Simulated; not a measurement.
# 1T-HfO2 on Mg(0001): work function and capacitance

Aim: how a film of 1T-HfO2 changes the work function of Mg(0001), and how thick it looks to a field.

Method: plane-wave DFT, PBE, built-in PAW, in the first sound run; inputs show where later runs differ.

### Step 1. Starting point

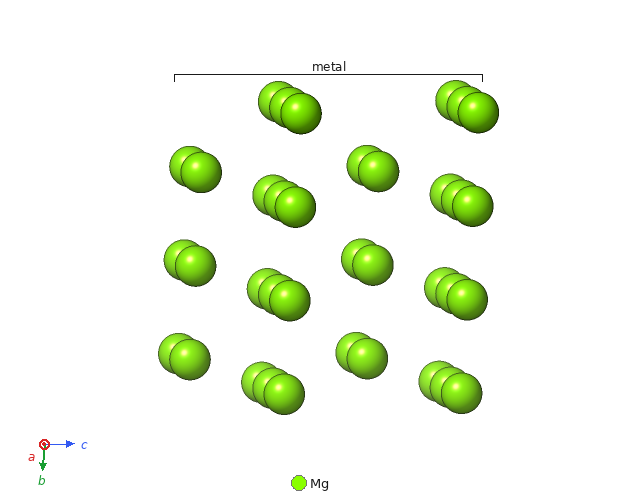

The starting structure, seen from the side, with the c axis across the page (magnesium green). 2×3×1 cells are drawn. Some periodic images of atoms are drawn too.

The cell holds 4 atoms: 4 Mg. Cell: a = 3.240 Å, b = 3.240 Å, c = 25.762 Å, α = 90.0°, β = 90.0°, γ = 120.0°. Vacuum lies along c.

### Step 2. The bare metal

The metal alone, strained to the film's lattice, gives the work function from which the change is counted. The dipole correction removes the false field that a one-sided slab makes across the periodic vacuum, so each face gets a flat vacuum level of its own.

File input.yaml:

```yaml
crystal:
  lattice:
    - [3.24, 0.0, 0.0]
    - [-1.62, 2.8059223083, 0.0]
    - [0.0, 0.0, 25.7615835016]
  atoms:
    - { symbol: Mg, position: [0.33333333, 0.66666667, 0.3493574065] }
    - { symbol: Mg, position: [0.0, 0.0, 0.4497858022] }
    - { symbol: Mg, position: [0.33333333, 0.66666667, 0.5502141978] }
    - { symbol: Mg, position: [0.0, 0.0, 0.6506425935] }
kpoints:
  mp_grid: { grid: [12, 12, 1] }
hamiltonian:
  xc: pbe
scf:
  occupations: { method: fermi_dirac, width: 0.1 }
  convergence: { dr2_threshold: 1.0e-09 }
efield:
  axis: 3
  dipole_correction: true
  ramp_position: 0.97
  ramp_width: 0.06
relax:
  f_tol: 0.01
  max_steps: 90
  constraints: [{ sites: [0, 1] }]
output:
  write_potential: true
  write_density: true
  volumetric_format: npy
```

Run with:

```console
dft run input.yaml --threads 4 --pin off --max-ram 6144MiB --backend cpu --events-out ev --progress --plain --runs-dir out
```

Numbers of over 12 decimals in the logs are rounded to 6 here.

Log:

```text
Engine: dft, aarch64-unknown-linux-gnu
Pseudopotentials: kind: paw
Pseudopotential: Mg, paw, valence charge 10, recommended cutoff 420 eV (normal), Mg.paw
Functional definition: PBE
  parameter kappa = 0.804
  parameter beta = 0.066725
  exchange = pbe_x(kappa = kappa, mu = beta*pi^2/3)
  correlation = pbe_c(beta = beta)
Crystal: 4 atoms, lattice volume = 234.203 Å³
Basis set: ecut = 420 eV, 4683 PW (Γ), exchange–correlation on 48×48×360 points (8 copies of the dense FFT grid, shifted against one another)
Bands: 24, of which v1, the nominal top of the filled ones, is band 20 counted from 1 (19 counted from 0)
Symmetry: 6 space group operations
k-points: 19 of 144 (time reversal used)
Non-local potential: Mg, projectors of the file, l = 0: 3, l = 1: 2, l = 2: 1
PAW form: soft (Blöchl's): semilocal exchange-correlation on the pseudo side does not see the compensation charge
PAW one-centre angular grid: Mg, 110 points (default); XC on 64 Gauss nodes
Initial density: superposition of atomic densities (neutral atoms: chi_scale 0, normalization atom), corrected by the library's trained network
Initial wavefunctions: pseudopotential atomic-orbital guess
Functional: x = pbe(κ = 0.804, μ = 0.219515), c = pbe(β = 0.066725)
SCF iter   1: F=—  HF=-7694.585802 eV  |F-HF|=—  |Δ(HF+E_count)|=         —  Δρ=7.42e-4  dr2=5.51e-3  ethr=1.77e-3  p=-0.000 e·Å  D=-1.34e-15 V/Å  ΔV_dip=0.00 eV  dr2_dipole=1.67e-9  V_vac-E_F(+/−)=3.79/3.79 eV  ⟨swp⟩=7.9  Hψ=2459  notcnv=0
efield: sawtooth ramp at fractional position 0.9700 (set: `efield.ramp_position`, or a place that a band, a saddle search or an elastic batch's reference lends), width 0.0600; the density the first Hamiltonian is built on has a dipole p = -0.000 e·Å; the dipole correction subtracts the counter field D = -1.34e-15 V/Å, which shifts the + side's vacuum level by +0.00 eV against the − side's; the planar-averaged density in the ramp window peaks in size at 1.4e-5 e/Å³
preconditioner: auto → LDOS  [metal: Δε(μ)=0.058 eV  Ē_g=4.512 eV  σ=0.100 eV  W_gap=0.14  n_scr=16 (ndim 8)  ℏωp=6.9 eV  f_vac=0.528  D(μ)=2.40/eV (n_scr^D=10)  β→1.0]
SCF iter   2: F=—  HF=-7694.586254 eV  |F-HF|=—  |Δ(HF+E_count)|=   4.53e-4  Δρ=2.90e-4  dr2=4.54e-4  ethr=1.38e-5  p=-0.000 e·Å  D=-2.25e-6 V/Å  ΔV_dip=0.00 eV  dr2_dipole=6.45e-10  V_vac-E_F(+/−)=3.81/3.81 eV  ⟨swp⟩=2.1  Hψ=705  notcnv=0
SCF iter   3: F=—  HF=-7694.586263 eV  |F-HF|=—  |Δ(HF+E_count)|=   9.08e-6  Δρ=9.85e-5  dr2=5.19e-5  ethr=1.14e-6  p=-0.000 e·Å  D=-6.86e-7 V/Å  ΔV_dip=0.00 eV  dr2_dipole=1.06e-10  V_vac-E_F(+/−)=3.79/3.79 eV  ⟨swp⟩=2.3  Hψ=639  notcnv=0
SCF iter   4: F=—  HF=-7694.586275 eV  |F-HF|=—  |Δ(HF+E_count)|=   1.18e-5  Δρ=2.73e-5  dr2=4.94e-6  ethr=1.30e-7  p=-0.000 e·Å  D=-1.71e-7 V/Å  ΔV_dip=0.00 eV  dr2_dipole=1.79e-11  V_vac-E_F(+/−)=3.78/3.78 eV  ⟨swp⟩=2.0  Hψ=532  notcnv=0
SCF iter   5: F=—  HF=-7694.586276 eV  |F-HF|=—  |Δ(HF+E_count)|=   5.89e-7  Δρ=6.52e-6  dr2=4.31e-7  ethr=1.24e-8  p=-0.000 e·Å  D=-1.69e-8 V/Å  ΔV_dip=0.00 eV  dr2_dipole=1.41e-12  V_vac-E_F(+/−)=3.78/3.78 eV  ⟨swp⟩=2.1  Hψ=513  notcnv=0
SCF iter   6: F=—  HF=-7694.586253 eV  |F-HF|=—  |Δ(HF+E_count)|=   2.26e-5  Δρ=1.75e-6  dr2=1.56e-8  ethr=1.08e-9  p=0.000 e·Å  D=7.03e-9 V/Å  ΔV_dip=-0.00 eV  dr2_dipole=7.10e-13  V_vac-E_F(+/−)=3.78/3.78 eV  ⟨swp⟩=2.6  Hψ=728  notcnv=0
SCF iter   7: F=-7694.586253 eV  HF=-7694.586253 eV  |F-HF|=5.69e-10  |Δ(HF+E_count)|=   5.16e-9  Δρ=5.25e-7  dr2=6.75e-10  ethr=2.50e-12  p=-0.000 e·Å  D=-1.92e-9 V/Å  ΔV_dip=0.00 eV  dr2_dipole=3.03e-16  V_vac-E_F(+/−)=3.78/3.78 eV  ⟨swp⟩=6.5  Hψ=2802  notcnv=0
SCF 1 converged in 7 iterations: F = -7694.586253 eV  dr2 = 6.75e-10
  greatest PAW one-centre occupation: 1.000 electrons in one spin orbital (limit 2), on the Mg atom at site 2 (counted from 0), in its partial waves of l = 0
relax step   1: F+E_penalty+E_count = -7694.58625319 eV  Δ(F+E_penalty+E_count) = +0.000e0 eV  max|allowed force component| = 4.367e-2 eV/Å  Δτ_max = 0.0000 Å  (7 SCF iters, accepted)
Initial density: handed on by an earlier stage of this run
Initial wavefunctions: those handed on with the density
iter 1 solved again at ethr=6.47e-6 eV; its pass at ethr=3.10e-3 eV (dr2=2.59e-3 eV) is discarded
SCF iter   1: F=—  HF=-7694.587020 eV  |F-HF|=—  |Δ(HF+E_count)|=         —  Δρ=2.09e-4  dr2=9.14e-4  ethr=6.47e-6  p=-0.000 e·Å  D=-2.89e-8 V/Å  ΔV_dip=0.00 eV  dr2_dipole=4.48e-5  V_vac-E_F(+/−)=3.78/3.78 eV  ⟨swp⟩=2.5  Hψ=1592  notcnv=0
efield: sawtooth ramp at fractional position 0.9700 (set: `efield.ramp_position`, or a place that a band, a saddle search or an elastic batch's reference lends), width 0.0600; the density the first Hamiltonian is built on has a dipole p = -0.000 e·Å; the dipole correction subtracts the counter field D = -2.89e-8 V/Å, which shifts the + side's vacuum level by +0.00 eV against the − side's; the planar-averaged density in the ramp window peaks in size at 5.6e-7 e/Å³
preconditioner: auto → LDOS  [metal: Δε(μ)=0.068 eV  Ē_g=4.498 eV  σ=0.100 eV  W_gap=0.17  n_scr=16 (ndim 8)  ℏωp=6.9 eV  f_vac=0.531  D(μ)=2.40/eV (n_scr^D=10)  β→1.0]
SCF iter   2: F=—  HF=-7694.586963 eV  |F-HF|=—  |Δ(HF+E_count)|=   5.65e-5  Δρ=7.08e-5  dr2=3.79e-5  ethr=2.28e-6  p=-0.000 e·Å  D=-6.78e-5 V/Å  ΔV_dip=0.00 eV  dr2_dipole=1.78e-6  V_vac-E_F(+/−)=3.78/3.78 eV  ⟨swp⟩=2.0  Hψ=501  notcnv=0
SCF iter   3: F=—  HF=-7694.586987 eV  |F-HF|=—  |Δ(HF+E_count)|=   2.34e-5  Δρ=2.08e-5  dr2=4.31e-6  ethr=9.48e-8  p=0.000 e·Å  D=7.09e-5 V/Å  ΔV_dip=-0.00 eV  dr2_dipole=3.47e-10  V_vac-E_F(+/−)=3.78/3.78 eV  ⟨swp⟩=2.0  Hψ=778  notcnv=0
SCF iter   4: F=—  HF=-7694.586985 eV  |F-HF|=—  |Δ(HF+E_count)|=   1.58e-6  Δρ=7.14e-6  dr2=8.09e-7  ethr=1.08e-8  p=0.000 e·Å  D=8.35e-5 V/Å  ΔV_dip=-0.00 eV  dr2_dipole=2.49e-8  V_vac-E_F(+/−)=3.78/3.78 eV  ⟨swp⟩=2.0  Hψ=514  notcnv=0
SCF iter   5: F=—  HF=-7694.586963 eV  |F-HF|=—  |Δ(HF+E_count)|=   2.23e-5  Δρ=2.00e-6  dr2=2.82e-8  ethr=2.02e-9  p=0.000 e·Å  D=1.01e-4 V/Å  ΔV_dip=-0.00 eV  dr2_dipole=2.56e-9  V_vac-E_F(+/−)=3.78/3.78 eV  ⟨swp⟩=2.0  Hψ=494  notcnv=0
SCF iter   6: F=—  HF=-7694.586963 eV  |F-HF|=—  |Δ(HF+E_count)|=   7.10e-9  Δρ=3.70e-7  dr2=1.27e-9  ethr=7.05e-11  p=0.000 e·Å  D=1.09e-4 V/Å  ΔV_dip=-0.00 eV  dr2_dipole=1.35e-10  V_vac-E_F(+/−)=3.78/3.78 eV  ⟨swp⟩=2.0  Hψ=534  notcnv=0
SCF iter   7: F=-7694.586963 eV  HF=-7694.586963 eV  |F-HF|=1.82e-11  |Δ(HF+E_count)|=  2.42e-10  Δρ=8.16e-8  dr2=2.66e-11  ethr=2.50e-12  p=0.000 e·Å  D=1.12e-4 V/Å  ΔV_dip=-0.00 eV  dr2_dipole=7.89e-12  V_vac-E_F(+/−)=3.78/3.78 eV  ⟨swp⟩=7.5  Hψ=2371  notcnv=0
SCF 2 converged in 7 iterations: F = -7694.586963 eV  dr2 = 2.66e-11
  greatest PAW one-centre occupation: 1.000 electrons in one spin orbital (limit 2), on the Mg atom at site 1 (counted from 0), in its partial waves of l = 0
relax step   2: F+E_penalty+E_count = -7694.58696285 eV  Δ(F+E_penalty+E_count) = -7.097e-4 eV  max|allowed force component| = 1.606e-2 eV/Å  Δτ_max = 0.0277 Å  (7 SCF iters, accepted)
SCF iter   1: F=—  HF=-7694.587100 eV  |F-HF|=—  |Δ(HF+E_count)|=         —  Δρ=1.33e-4  dr2=5.94e-4  ethr=8.76e-6  p=0.000 e·Å  D=1.12e-4 V/Å  ΔV_dip=-0.00 eV  dr2_dipole=1.44e-4  V_vac-E_F(+/−)=3.78/3.78 eV  ⟨swp⟩=3.5  Hψ=1029  notcnv=0
efield: sawtooth ramp at fractional position 0.9700 (set: `efield.ramp_position`, or a place that a band, a saddle search or an elastic batch's reference lends), width 0.0600; the density the first Hamiltonian is built on has a dipole p = 0.000 e·Å; the dipole correction subtracts the counter field D = 1.12e-4 V/Å, which shifts the + side's vacuum level by -0.00 eV against the − side's; the planar-averaged density in the ramp window peaks in size at 6.1e-7 e/Å³
preconditioner: auto → LDOS  [metal: Δε(μ)=0.076 eV  Ē_g=4.494 eV  σ=0.100 eV  W_gap=0.19  n_scr=16 (ndim 8)  ℏωp=6.9 eV  f_vac=0.531  D(μ)=2.39/eV (n_scr^D=10)  β→1.0]
SCF iter   2: F=—  HF=-7694.587090 eV  |F-HF|=—  |Δ(HF+E_count)|=   1.04e-5  Δρ=5.24e-5  dr2=1.54e-4  ethr=1.48e-6  p=0.000 e·Å  D=2.95e-4 V/Å  ΔV_dip=-0.01 eV  dr2_dipole=6.70e-5  V_vac-E_F(+/−)=3.78/3.79 eV  ⟨swp⟩=1.2  Hψ=616  notcnv=0
SCF iter   3: F=—  HF=-7694.587090 eV  |F-HF|=—  |Δ(HF+E_count)|=   1.13e-7  Δρ=1.80e-5  dr2=1.60e-5  ethr=3.84e-7  p=0.000 e·Å  D=2.32e-4 V/Å  ΔV_dip=-0.01 eV  dr2_dipole=7.85e-6  V_vac-E_F(+/−)=3.78/3.78 eV  ⟨swp⟩=1.5  Hψ=469  notcnv=0
SCF iter   4: F=—  HF=-7694.587103 eV  |F-HF|=—  |Δ(HF+E_count)|=   1.31e-5  Δρ=4.07e-6  dr2=2.66e-7  ethr=3.99e-8  p=0.000 e·Å  D=1.61e-4 V/Å  ΔV_dip=-0.00 eV  dr2_dipole=1.49e-7  V_vac-E_F(+/−)=3.78/3.78 eV  ⟨swp⟩=1.9  Hψ=505  notcnv=0
SCF iter   5: F=—  HF=-7694.587080 eV  |F-HF|=—  |Δ(HF+E_count)|=   2.27e-5  Δρ=8.23e-7  dr2=6.38e-8  ethr=6.64e-10  p=0.000 e·Å  D=1.75e-4 V/Å  ΔV_dip=-0.00 eV  dr2_dipole=3.63e-8  V_vac-E_F(+/−)=3.78/3.78 eV  ⟨swp⟩=2.0  Hψ=524  notcnv=0
SCF iter   6: F=—  HF=-7694.587080 eV  |F-HF|=—  |Δ(HF+E_count)|=   1.95e-9  Δρ=2.90e-7  dr2=1.65e-9  ethr=1.59e-10  p=0.000 e·Å  D=1.81e-4 V/Å  ΔV_dip=-0.00 eV  dr2_dipole=9.04e-10  V_vac-E_F(+/−)=3.78/3.78 eV  ⟨swp⟩=1.1  Hψ=457  notcnv=0
SCF iter   7: F=-7694.587080 eV  HF=-7694.587080 eV  |F-HF|=1.38e-10  |Δ(HF+E_count)|=  1.27e-11  Δρ=7.91e-8  dr2=1.36e-10  ethr=2.50e-12  p=0.000 e·Å  D=1.83e-4 V/Å  ΔV_dip=-0.00 eV  dr2_dipole=3.17e-11  V_vac-E_F(+/−)=3.78/3.78 eV  ⟨swp⟩=7.8  Hψ=2265  notcnv=0
SCF 3 converged in 7 iterations: F = -7694.587080 eV  dr2 = 1.36e-10
relax step   3: F+E_penalty+E_count = -7694.58708033 eV  Δ(F+E_penalty+E_count) = -1.175e-4 eV  max|allowed force component| = 7.584e-4 eV/Å  Δτ_max = 0.0170 Å  (7 SCF iters, accepted)
NSCF: frozen V_eff on 19 k-points
the band table was solved once a step of the walk had ended and its energy, with any forces and stress, was formed, with the checks that follow a solve (2374 applications of the Hamiltonian). They found nothing against the state; the energy, forces and stress were not computed again (output.eigenvalues in the input reference)
WARN: The output density's exchange-correlation potential varies sharply where the density is thin. Do not read a vacuum level from v_tot or v_xc, or from such a field of the output density. On a cell that repeats whose density bears no net charge and no dipole along the vacuum's axis use v_es (v_loc + v_h of the components); under efield.dipole_correction with no amplitude use v_es + v_field, which holds any externa [...]
SCF converged after 7 iterations
Free energy (F): -7694.587080 eV
Harris-Foulkes:  -7694.587080 eV  (|F-HF|=1.38e-10)
Internal energy: -7694.512640 eV  (E = F + TS)
E sigma→0 (E₀):  -7694.549860 eV
Entropy (-TS):   -0.074441 eV (-18.610 meV/atom)
Fermi energy:    -0.018088 eV
Dipole field:    D = 0.000176 V/Å  (p = 0.000228 e·Å, saw-weighted, corrected)
Work function:   Φ+ = 3.7782 eV   Φ− = 3.7828 eV
Levels:          The Fermi level and band energies are counted from a zero that moves with the ramp; work functions are not
--- Per-component energies (eV) ---
  E_band       = -1657.655700
  E_kinetic    = 297.148867
  E_local      = -31637.414673  (includes V_loc(G=0)·N_el)
  E_nonlocal   = 383.107920
  E_hartree    = 14779.237250
  E_xc         = -111.859313
  E_vxc        = -144.213470  (∫ρ·V_xc dr)
  E_paw        = -1170.861887  (= ΣΔE_a)
  E_vpaw       = -114.758274  (= ΣTr[D̂ρ^β])
  E_aug_tail   = -0.000014  (compensation charges beyond the density's cutoff)
  E_efield     = 0.000000  (sawtooth field / dipole correction)
  E_vefield    = -0.000094  (∫n·V_field dr)
  E_ewald      = 9766.129209
  E_smearing   = -0.074441  (= −TS)
  E_closure    = -0.000000  (closes the sum)
  Σ components = -7694.587080   (vs F -7694.587080, Δ=0.00e0)
--- Forces (eV/Å), atoms counted from 1 ---
  atom   1  Mg     0.00000000    -0.00000000    -0.04295082
  atom   2  Mg    -0.00000000     0.00000000     0.04311692
  atom   3  Mg     0.00000000    -0.00000000    -0.00075839
  atom   4  Mg     0.00000000     0.00000000     0.00059325
  max |Σ_I F_I| component: 9.57e-7 eV/Å
--- Band table (eV; the first three rows and the last of 19) ---
  k-point 0: bands = [... 16 lower, -6.5015, -5.7189, -4.4307, -2.6692, -0.9245, 1.2658, 2.8259, 3.6662]
  k-point 1: bands = [... 16 lower, -6.3683, -5.5867, -4.2995, -2.5388, -0.8006, 1.3909, 2.9535, 3.7954]
  k-point 2: bands = [... 16 lower, -5.9701, -5.1910, -3.9074, -2.1492, -0.4288, 1.7614, 3.3313, 4.1797]
  k-point 18: bands = [... 16 lower, -0.3658, -0.3558, -0.3345, 0.3167, 0.3326, 0.3665, 1.5355, 2.0627]
--- Relaxed structure (3 steps of the walk, 3 accepted, 0 SCFs on fresh bases) ---
  F+E_penalty+E_count = -7694.58708033 eV   max|allowed force component| = 7.584e-4 eV/Å
  atoms:
    - { symbol: Mg, position: [0.333333, 0.666667, 0.349357] }
    - { symbol: Mg, position: [-1.8503717008154225e-17, 2.7755575615628914e-17, 0.4497858022] }
    - { symbol: Mg, position: [0.333333, 0.666667, 0.550556] }
    - { symbol: Mg, position: [-1.6734542849211292e-17, 2.7755575615628914e-17, 0.652378] }
```

Wall time 4 s (4 threads of Arm Neoverse V2, shared host); peak memory 0.51 GiB.

Relaxation path:

| step | energy less that of the first step (eV) | largest force component (eV/Å) |
| --- | --- | --- |
| 1 | 0.0000 | 0.0437 |
| 2 | -0.0007 | 0.0161 |
| 3 | -0.0008 | 0.0008 |

Forces are held to the 6 operations that the run works with; a distortion that breaks them can't arise in this run.

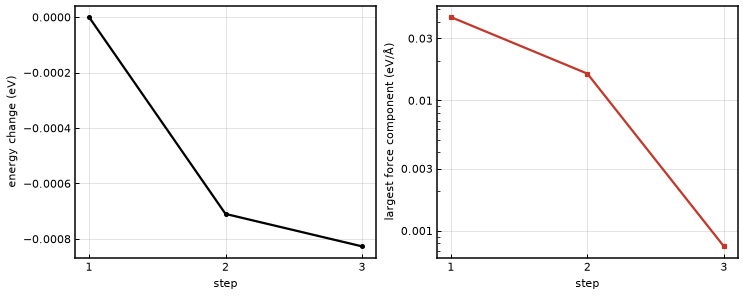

Energy and largest force along the relaxation.

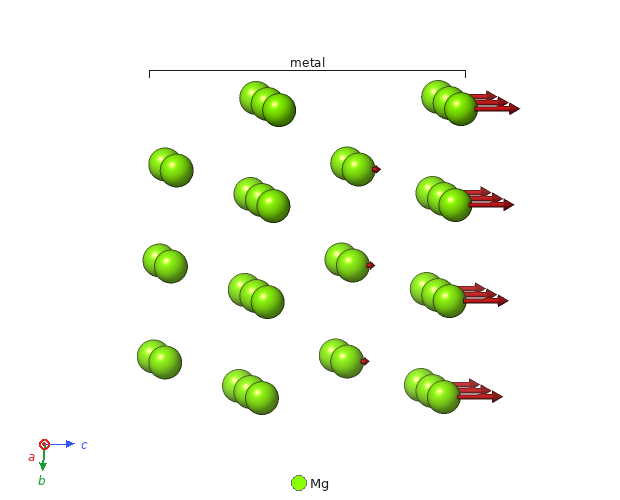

Displacements in the relaxation, exaggerated; the longest in the cell stands for 0.04 Å. 2×3×1 cells are drawn. Some periodic images of atoms are drawn too.

The atoms that moved most (Å):

```csv
atom,dx,dy,dz,length
Mg4,0.000,0.000,0.045,0.045
Mg3,0.000,0.000,0.009,0.009
```

Numbers from this step:

| Quantity | Value |
| --- | --- |
| energy at zero smearing | -7694.5499 eV |
| work function, upper face | 3.778 eV |
| dipole along the normal | 2.28e-4 e·Å |

Running mean over 2.587 and then 5.419 Å of the planar mean; the ramp of the sawtooth is left out. Electron's electrostatic potential energy less the Fermi level against z:

| z (Å) | electron's electrostatic potential energy less the Fermi level (eV) |
| --- | --- |
| 4 | 3.73 |
| 5 | 3.36 |
| 6 | 2.18 |
| 7 | 0.755 |
| 8 | -0.671 |
| 9 | -2.07 |
| 10 | -3.33 |
| 11 | -3.89 |
| 12 | -3.93 |
| 13 | -3.89 |
| 14 | -3.89 |
| 15 | -3.81 |
| 16 | -3.07 |
| 17 | -1.77 |
| 18 | -0.371 |
| 19 | 1.03 |
| 20 | 2.45 |
| 21 | 3.48 |
| 22 | 3.74 |

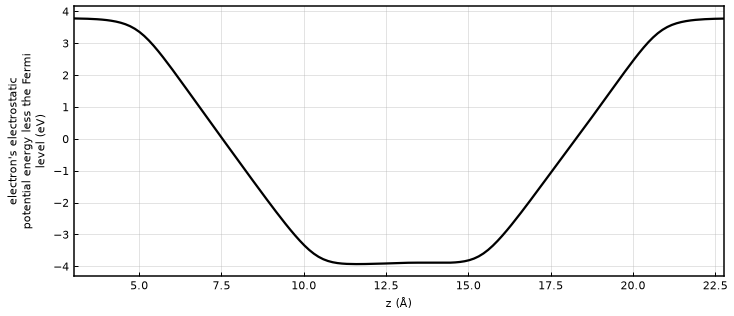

Electron's electrostatic potential energy less the Fermi level, plotted against z.

The relaxation took 3 steps and lowered the energy by 8.3e-4 eV; the largest force on the free atoms ends at 7.6e-4 eV/Å.

The work function of the upper face is 3.78 eV.

(Continued in part 2 of 5.)

[Logs are printed without paths, hosts, clocks, repeated set-up lines and the standing remarks that a program may print on its own settings, such as how far it seeks lower states.]

[Hosts, paths, dates, database ids (printed as entryN), source tags and the programs' standing remarks are cut or masked in the printed files.]

[Maps of the electrostatic potential energy from the program leave out the sawtooth potential of an applied field or a dipole correction, so their vacuum need not be flat; planar profiles and work functions include it.]
